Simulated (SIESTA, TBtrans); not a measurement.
# Transport through 17 atomic layers of AlAs(001), As-terminated, between Au(100) leads (relaxed at zero bias, lead layers held), part 2 of 3

A study of how the conductance of 17 atomic layers of AlAs(001), As-terminated, between Au(100) leads (relaxed at zero bias, lead layers held) changes with the level of theory. The current runs along the third cell vector; the first and last atoms are layers of the leads.

SIESTA 5.4.2 and TBtrans 5.4.2; PBE, numerical atomic orbitals (DZP), PseudoDojo norm-conserving files converted to PSML; other levels are named step by step (the session's first sound run).

So far. Step 2 (Relaxation with the leads held): The path lists 8 of the run's 9 geometries; the energy of the last one is missing from the table. From the first geometry to the last the energy changes by -0.373 eV. Step 3 (The electrode): SIESTA lists orbital radii in bohr. The longest on the lead's atoms, 6.13 bohr, is 3.24 Å, so two such orbitals overlap up to 6.49 Å; the nearest atoms of layers two apart are 10.63 Å apart.

## 4. Self-consistent junction, 0 V, case PBE, DZP, periodic

This step: PBE, numerical atomic orbitals (DZP), PseudoDojo norm-conserving files converted to PSML; periodic run of the junction (SIESTA 5.4.2).

System of this step: 17 atomic layers of AlAs(001), As-terminated, between Au(100) leads as built, then relaxed. The cell holds 43 atoms: 26 Au, 9 As and 8 Al. Its edges and angles: a = 4.170 Å, b = 4.170 Å, c = 50.544 Å, α = 90.0°, β = 90.0°, γ = 90.0°. Regions: left electrode layer, 8 atoms (8 Au); scattering region, 27 atoms (10 Au, 9 As and 8 Al); right electrode layer, 8 atoms (8 Au). The structure's axis is c.

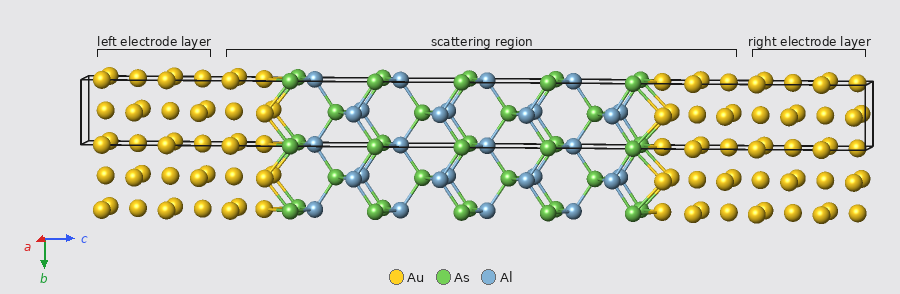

The cell of this step (gold yellow, arsenic green, aluminium light blue). 1×2×1 cells are drawn. Some periodic images of atoms are drawn too.

The junction runs as a periodic cell, and its Hamiltonian is saved for the transmission.

The input, DEV.fdf:

```
SystemLabel DEV
NumberOfAtoms 43
NumberOfSpecies 3
%block ChemicalSpeciesLabel
  1 79 Au
  2 33 As
  3 13 Al
%endblock ChemicalSpeciesLabel
LatticeConstant 1.0 Ang
%block LatticeVectors
  4.170000 0.000000 0.000000
  0.000000 4.170000 0.000000
  0.000000 0.000000 50.543867
%endblock LatticeVectors
AtomicCoordinatesFormat Ang
%block AtomicCoordinatesAndAtomicSpecies
  0.000000 0.000000 1.042500 1
  2.085000 2.085000 1.042500 1
  2.085000 0.000000 3.127500 1
  0.000000 2.085000 3.127500 1
  0.000000 0.000000 5.212500 1
  2.085000 2.085000 5.212500 1
  2.085000 0.000000 7.297500 1
  0.000000 2.085000 7.297500 1
  -0.000000 0.000000 9.330332 1
  2.085000 2.085000 9.313141 1
  2.085000 0.000000 11.259660 1
  -0.000000 2.085000 11.545938 1
  0.000000 0.000000 13.177997 2
  2.085000 -0.000000 14.521604 3
  2.085000 2.085000 15.877892 2
  0.000000 2.085000 17.265709 3
  -0.000000 -0.000000 18.655027 2
  2.085000 0.000000 20.048687 3
  2.085000 2.085000 21.445948 2
  -0.000000 2.085000 22.839656 3
  0.000000 -0.000000 24.234665 2
  2.085000 -0.000000 25.625889 3
  2.085000 2.085000 27.017647 2
  -0.000000 2.085000 28.410983 3
  -0.000000 -0.000000 29.801027 2
  2.085000 -0.000000 31.188842 3
  2.085000 2.085000 32.573362 2
  0.000000 2.085000 33.930576 3
  0.000000 -0.000000 35.275034 2
  2.085000 -0.000000 36.914571 1
  -0.000000 2.085000 37.209041 1
  0.000000 0.000000 39.145379 1
  2.085000 2.085000 39.164361 1
  2.085000 -0.000000 41.201249 1
  0.000000 2.085000 41.201701 1
  0.000000 0.000000 43.246367 1
  2.085000 2.085000 43.246367 1
  2.085000 0.000000 45.331367 1
  0.000000 2.085000 45.331367 1
  0.000000 0.000000 47.416367 1
  2.085000 2.085000 47.416367 1
  2.085000 0.000000 49.501367 1
  0.000000 2.085000 49.501367 1
%endblock AtomicCoordinatesAndAtomicSpecies
XC.Functional GGA
XC.Authors PBE
PAO.BasisSize DZP
PAO.EnergyShift 0.01 Ry
PAO.SplitNorm 0.15
Mesh.Cutoff 300 Ry
ElectronicTemperature 300 K
Spin non-polarized
MaxSCFIterations 200
SCF.MustConverge true
SCF.DM.Tolerance 0.0001
SCF.H.Tolerance 0.001 eV
SCF.Mixer.Method Pulay
SCF.Mixer.Weight 0.05
SCF.Mixer.History 10
WriteMullikenPop 1
%block kgrid.MonkhorstPack
  6 0 0 0.0
  0 6 0 0.0
  0 0 2 0.0
%endblock kgrid.MonkhorstPack
%block TS.Elecs
  Left
  Right
%endblock TS.Elecs
%block TS.Elec.Left
  HS ELEC.TSHS
  DM-init bulk
  chemical-potential Left
  semi-inf-direction -A3
  electrode-position 1
  bulk true
  Eta 0.0001 eV
  Out-of-core true
  tbt.Out-of-core false
%endblock TS.Elec.Left
%block TS.Elec.Right
  HS ELEC.TSHS
  DM-init bulk
  chemical-potential Right
  semi-inf-direction +A3
  electrode-position end -1
  bulk true
  Eta 0.0001 eV
  Out-of-core true
  tbt.Out-of-core false
%endblock TS.Elec.Right
%block TS.ChemPots
  Left
  Right
%endblock TS.ChemPots
%block TS.ChemPot.Left
  mu V/2
  contour.eq
    begin
      C-Left
      T-Left
    end
%endblock TS.ChemPot.Left
%block TS.Contour.C-Left
  part circle
  from -130.0 eV + V/2 to -10 kT + V/2
  points 40
  method g-legendre
%endblock TS.Contour.C-Left
%block TS.Contour.T-Left
  part tail
  from prev to inf
  points 10
  method g-fermi
%endblock TS.Contour.T-Left
%block TS.ChemPot.Right
  mu -V/2
  contour.eq
    begin
      C-Right
      T-Right
    end
%endblock TS.ChemPot.Right
%block TS.Contour.C-Right
  part circle
  from -130.0 eV - V/2 to -10 kT - V/2
  points 40
  method g-legendre
%endblock TS.Contour.C-Right
%block TS.Contour.T-Right
  part tail
  from prev to inf
  points 10
  method g-fermi
%endblock TS.Contour.T-Right
TS.Elecs.Neglect.Principal true
TS.Contours.Eq.Pole 2.5 eV
%block TS.Contours.nEq
  neq
%endblock TS.Contours.nEq
%block TS.Contour.nEq.neq
  part line
  from -|V|/2 - 5 kT to |V|/2 + 5 kT
  delta 0.02 eV
  method mid-rule
%endblock TS.Contour.nEq.neq
Diag.ParallelOverK true
SaveElectrostaticPotential true
DM.UseSaveDM true
SolutionMethod diagon
TS.HS.Save true
```

The run is started by

```bash
> OMP_NUM_THREADS=1 mpirun -n 4 siesta DEV.fdf > periodic.scf0.out
```

The log of the run:

```text
[set-up: chosen lines alone; mixer, timer, moment and ruler lines and repeats of a warning are left out throughout]
                           *  WELCOME TO SIESTA  *
reinit: Reading from file DEV.fdf
reinit: System Label: DEV
Semicore shell(s) with  8 electrons included in the valence for Au
Semicore shell(s) with 10 electrons included in the valence for As
# WARNING: This information might be incomplete!
siesta: System type = bulk
initatomlists: Number of atoms, orbitals, and projectors:     43   760   956
redata: Spin configuration                          = none
redata: Mesh Cutoff                                 =   300.0000 Ry
redata: Max. number of SCF Iter                     =      200
Total number of electrons:   653.000000
siesta: k-grid: Number of k-points = 46
Attempting to read DM from file... Failed...
InitMesh: MESH = 48 x 48 x 540 = 1244160
InitMesh: Mesh cutoff (required, used) =   300.000   315.466 Ry
[...]
iscf     Eharris(eV)        E_KS(eV)     FreeEng(eV)     dDmax    Ef(eV) dHmax(eV)
   scf:    1   -98783.852793  -120451.824109  -120451.994259  1.696545 -0.492289739.589344
   scf:    2  1320872.850702   310217.595161   310217.564162 28.964923 -7.391509**********
   scf:    3  -199393.400125  -123301.014182  -123301.046373 29.196258 -1.566672705.085542
   scf:    4  -133093.399980  -130863.382311  -130863.417781  4.075051 -2.101457129.084315
   scf:    5  -131064.185679  -131121.815278  -131121.846548  0.338808 -2.121353 87.014962
   scf:    6  -131242.347906  -131233.213285  -131233.239514  0.159757 -2.128503 22.192027
   scf:    7  -131277.619883  -131260.441969  -131260.460568  0.244987 -2.193877 13.589069
   scf:    8  -131275.465752  -131268.598540  -131268.617441  0.072006 -2.217749  8.800245
   scf:    9  -131296.720794  -131284.104181  -131284.118288  0.190917 -2.324547  4.522197
   scf:   10  -131297.011471  -131292.350380  -131292.366414  0.216584 -2.439335  4.769744
   scf:   11  -131293.572068  -131293.237707  -131293.253847  0.075831 -2.488955  4.007412
   scf:   12  -131293.546883  -131293.410406  -131293.426192  0.013895 -2.497048  3.010266
   scf:   13  -131293.603157  -131293.556847  -131293.572914  0.021777 -2.539561  2.107723
   scf:   14  -131293.534333  -131293.569558  -131293.585575  0.014653 -2.557873  1.857433
   scf:   15  -131293.648453  -131293.625790  -131293.641799  0.008689 -2.598946  0.508964
   scf:   16  -131293.621325  -131293.628189  -131293.644170  0.004389 -2.607854  0.296740
   scf:   17  -131293.630920  -131293.629659  -131293.645592  0.001767 -2.607530  0.248519
   scf:   18  -131293.631777  -131293.631271  -131293.647192  0.002082 -2.611677  0.091132
   scf:   19  -131293.631903  -131293.631626  -131293.647541  0.001333 -2.613079  0.058294
   scf:   20  -131293.632062  -131293.631876  -131293.647787  0.001602 -2.616598  0.026617
   scf:   21  -131293.631912  -131293.631896  -131293.647802  0.000292 -2.616967  0.017514
   scf:   22  -131293.631921  -131293.631910  -131293.647817  0.000166 -2.617504  0.012645
   scf:   23  -131293.631953  -131293.631935  -131293.647834  0.000269 -2.617893  0.004099
   scf:   24  -131293.631940  -131293.631938  -131293.647836  0.000062 -2.617905  0.003744
   scf:   25  -131293.631955  -131293.631947  -131293.647840  0.000289 -2.617868  0.001548
   scf:   26  -131293.631949  -131293.631948  -131293.647840  0.000068 -2.617878  0.000991
SCF Convergence by DM+H criterion
max |DM_out - DM_in|         :     0.0000684092
max |H_out - H_in|      (eV) :     0.0009906388
SCF cycle converged after 26 iterations
[...]
siesta: E_KS(eV) =          -131293.6319
[...]
Max    0.308708    constrained
[...]
siesta: Final energy (eV):
siesta:  Band Struct. =  -20776.574581
siesta:       Kinetic =   48920.584534
siesta:       Hartree =  512302.497370
siesta:         Edftu =       0.000000
siesta:       Eso     =       0.000000
siesta:    Ext. field =       0.000000
siesta:         Exch. =  -23073.191734
siesta:         Corr. =   -1399.915869
siesta:     Bulk bias =       0.000000
siesta:   Exch.-corr. =  -24473.107603
siesta:  Ion-electron =-1076919.957431
siesta:       Ion-ion =  408876.351182
siesta:       Ekinion =       0.000000
siesta: D3 dispersion =       0.000000
siesta:         Total = -131293.631948
siesta:         Fermi =      -2.617878
[...]
WARNING: BASIS_ENTHALPY and BASIS_HARRIS_ENTHALPY files are deprecated. They will be removed in future releases.
[...]
Job completed
Job completed
```

It took 11 min on 4 MPI ranks of Arm Neoverse V1, shared host; peak memory 1.7 GiB.

Numbers from this step:

| Quantity | Value |
| --- | --- |
| free energy | -131293.6478 eV |
| Fermi energy | -2.618 eV |
| orbitals | 760 |
| lead step | -0.02116 eV |

This run is periodic; the leads' self-energies come in only at the next step. Counted from each run's Fermi level, the end layer's on-site energies lie 0.021 eV from those of the bulk electrode, a small step on average.

## 5. Transmission at zero bias, case PBE, DZP, periodic

This step: PBE, numerical atomic orbitals (DZP), PseudoDojo norm-conserving files converted to PSML; Hamiltonian of the periodic cell between leads' self-energies (TBtrans 5.4.2).

With the Hamiltonian fixed, the transmission follows on an energy grid along the real axis; no further self-consistency is needed.

The input, TBT.fdf:

```
TS.Voltage 0 eV
TBT.HS DEV.TSHS
%block TBT.k
  12 0 0 0.0
  0 12 0 0.0
  0 0 1 0.0
%endblock TBT.k
%block TBT.Contour.line
  from -1.02 eV to 1.02 eV
  delta 0.04 eV
  method mid-rule
%endblock TBT.Contour.line
TBT.T.Bulk true
TBT.DOS.Gf true
TBT.T.Eig 0
TBT.Elecs.Eta 0.0001 eV
%include DEV.fdf
```

The run is started by

```bash
> OMP_NUM_THREADS=1 mpirun -n 4 tbtrans TBT.fdf > periodic.tbt0.out
```

The log of the run:

```text
[set-up: chosen lines alone; mixer, timer, moment and ruler lines and repeats of a warning are left out throughout]
                           *  WELCOME TO TBtrans  *
reinit: Reading from file TBT.fdf
reinit: System Label: DEV
tbt: Number of transport k-points = 74
tbt: Electronic temperature (reference)             =  300.0000 K
tbt: No applied bias
tbt:           >> Electrodes <<
tbt: >> Left
tbt:   Chemical shift                               =    0.000000 eV
tbt:   Electronic temperature                       =  300.000000 K
tbt:   Electrode self-energy imaginary Eta          =  0.1000E-03 eV
tbt: >> Right
tbt:   Chemical shift                               =    0.000000 eV
tbt:   Electronic temperature                       =  300.000000 K
tbt:   Electrode self-energy imaginary Eta          =  0.1000E-03 eV
ts:              >> TBtrans contour <<
 Left principal cell is perfect!
 Right principal cell is perfect!
Region (27): [A]-device
  [ 9 -- 35 ]
  [ 1 -- 8 ]
  [ 9 -- 14 ]
  [ 36 -- 43 ]
  [ 29 -- 35 ]
Region (5): [TRI] device region
tbt: [memory] sum of electrode and sparse: 13.812 MB
tbt: Estimated file size of DEV.TBT.nc: 10.995 MB
[...]
Currents (ensure entire Fermi function window):
Left -> Right, V [V] / I [A]:  0.00000     V /  0.00000     A
Left -> Right, V [V] / P [W]:  0.00000     V /  0.00000     W
```

Elapsed: 6.9 min, on 4 MPI ranks; peak memory 0.24 GiB.

Numbers from this step:

| Property | Result |
| --- | --- |
| transmission at the Fermi level | 3.43e-4 |
| open channels of the lead | 1.923 |
| conductance | 3.55e-4 G₀ |
| conductance per area | 1.58e11 S/m² |

One spin. The transmission by energy, zero at the Fermi level:

| energy (eV) | transmission |
| --- | --- |
| -1.000 | 0.0331 |
| -0.880 | 0.00519 |
| -0.760 | 0.00272 |
| -0.640 | 0.00139 |
| -0.520 | 8.7e-4 |
| -0.400 | 9.5e-4 |
| -0.360 | 0.00277 |
| -0.280 | 8.3e-4 |
| -0.240 | 0.00439 |
| -0.160 | 4.1e-4 |
| -0.040 | 3.9e-4 |
| 0.000 | 3.4e-4 |
| 0.040 | 3.3e-4 |
| 0.160 | 3.5e-4 |
| 0.280 | 4.0e-4 |
| 0.400 | 4.5e-4 |
| 0.520 | 6.0e-4 |
| 0.640 | 8.7e-4 |
| 0.760 | 0.00230 |
| 0.880 | 0.00574 |
| 1.000 | 0.00821 |

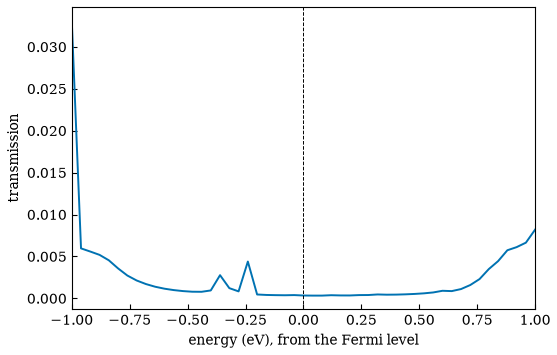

Transmission, plotted against energy.

At the mean Fermi level; k in fractions of b1, b2. Transmission by k, the first 40 of 74 rows:

| k1 | k2 | weight | t |
| --- | --- | --- | --- |
| -0.4167 | 0 | 0.01389 | 0.001153 |
| -0.3333 | 0 | 0.01389 | 8.51e-4 |
| -0.25 | 0 | 0.01389 | 6.27e-4 |
| -0.1667 | 0 | 0.01389 | 5.97e-4 |
| -0.08333 | 0 | 0.01389 | 4.98e-4 |
| 0 | 0 | 0.006944 | 0.0275 |
| 0.5 | 0 | 0.006944 | 0.001699 |
| -0.4167 | 0.08333 | 0.01389 | 5.03e-5 |
| -0.3333 | 0.08333 | 0.01389 | 4.65e-5 |
| -0.25 | 0.08333 | 0.01389 | 2.39e-5 |
| -0.1667 | 0.08333 | 0.01389 | 1.55e-4 |
| -0.08333 | 0.08333 | 0.01389 | 1.42e-4 |
| 0 | 0.08333 | 0.01389 | 4.82e-4 |
| 0.08333 | 0.08333 | 0.01389 | 1.42e-4 |
| 0.1667 | 0.08333 | 0.01389 | 1.55e-4 |
| 0.25 | 0.08333 | 0.01389 | 2.39e-5 |
| 0.3333 | 0.08333 | 0.01389 | 4.65e-5 |
| 0.4167 | 0.08333 | 0.01389 | 5.03e-5 |
| 0.5 | 0.08333 | 0.01389 | 7.15e-5 |
| -0.4167 | 0.1667 | 0.01389 | 4.56e-6 |
| -0.3333 | 0.1667 | 0.01389 | 1.94e-6 |
| -0.25 | 0.1667 | 0.01389 | 2.49e-6 |
| -0.1667 | 0.1667 | 0.01389 | 1.06e-5 |
| -0.08333 | 0.1667 | 0.01389 | 2.00e-4 |
| 0 | 0.1667 | 0.01389 | 5.96e-4 |
| 0.08333 | 0.1667 | 0.01389 | 2.00e-4 |
| 0.1667 | 0.1667 | 0.01389 | 1.06e-5 |
| 0.25 | 0.1667 | 0.01389 | 2.49e-6 |
| 0.3333 | 0.1667 | 0.01389 | 1.94e-6 |
| 0.4167 | 0.1667 | 0.01389 | 4.56e-6 |
| 0.5 | 0.1667 | 0.01389 | 6.36e-6 |
| -0.4167 | 0.25 | 0.01389 | 4.36e-6 |
| -0.3333 | 0.25 | 0.01389 | 1.94e-6 |
| -0.25 | 0.25 | 0.01389 | 2.92e-7 |
| -0.1667 | 0.25 | 0.01389 | 2.68e-6 |
| -0.08333 | 0.25 | 0.01389 | 2.55e-5 |
| 0 | 0.25 | 0.01389 | 6.12e-4 |
| 0.08333 | 0.25 | 0.01389 | 2.55e-5 |
| 0.1667 | 0.25 | 0.01389 | 2.68e-6 |
| 0.25 | 0.25 | 0.01389 | 2.92e-7 |

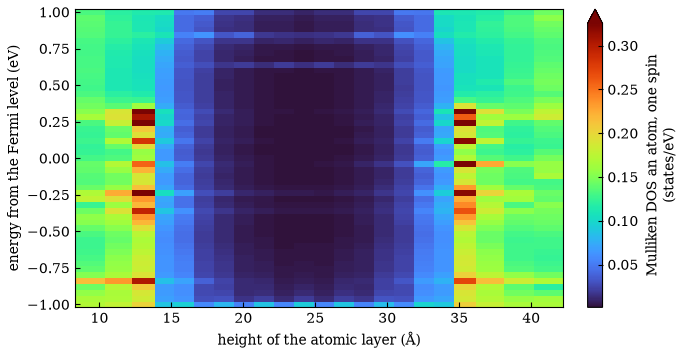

Mulliken DOS an atom, one spin over height of the atomic layer and energy from the Fermi level.

One spin. The open channels of the lead by energy, zero at the Fermi level:

```csv
energy (eV),open channels of the lead
-1.000,1.62
-0.920,1.62
-0.800,1.62
-0.720,1.67
-0.600,1.70
-0.520,1.76
-0.400,1.78
-0.320,1.76
-0.200,1.81
-0.120,1.87
0.000,1.92
0.120,1.87
0.200,1.92
0.320,1.98
0.400,1.98
0.480,1.92
0.600,1.98
0.720,2.01
0.800,2.06
0.880,2.06
1.000,2.15
```

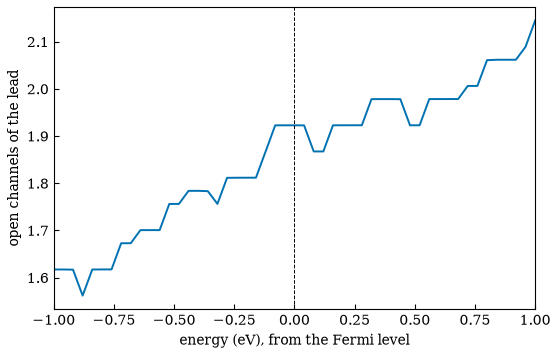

Open channels of the lead against energy.

One spin; device region. Table of density of states, device by energy, zero at the Fermi level; read off at these points:

```csv
energy (eV),"density of states, device (states/eV)"
-1.000,3.27
-0.880,2.31
-0.840,3.09
-0.760,2.16
-0.640,2.06
-0.520,2.00
-0.400,2.35
-0.360,2.60
-0.280,2.45
-0.240,2.94
-0.160,2.03
-0.040,2.79
0.000,1.96
0.040,1.86
0.160,1.98
0.280,2.64
0.320,2.86
0.400,1.89
0.520,1.75
0.640,1.86
0.760,1.78
0.880,1.96
1.000,2.08
```

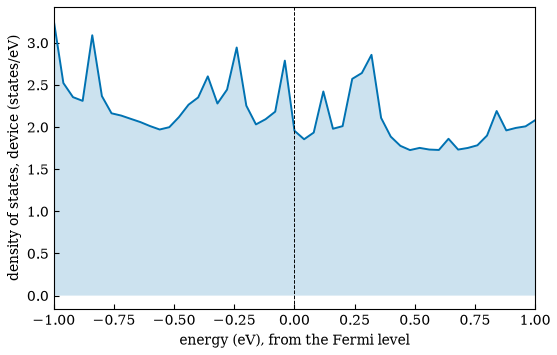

Density of states, device against energy.

The conductance is 3.6e-4 G0. A single transverse k-point gives 56 % of T at the Fermi level, so the value hangs on the mesh. By hand: With G0 = 2e²/h = 77.48 µS, G = 3.6e-4 × 77.48 µS = 0.0275 µS, a resistance of 36.3 MΩ a cell. Per area that is a resistance of 6.32 Ω µm². The largest transmission lies at normal incidence, 0.028.

(Continued in part 3 of 3.)

[Logs are printed without paths, hosts, clocks, repeated set-up lines and the standing remarks that a program may print on its own settings, such as how far it seeks lower states.]

[Hosts, paths, dates, database ids (printed as entryN), source tags and the programs' standing remarks are cut or masked in the printed files.]

[The hand estimate by Mott's formula is printed only where it lies within 25 % of the full integral.]
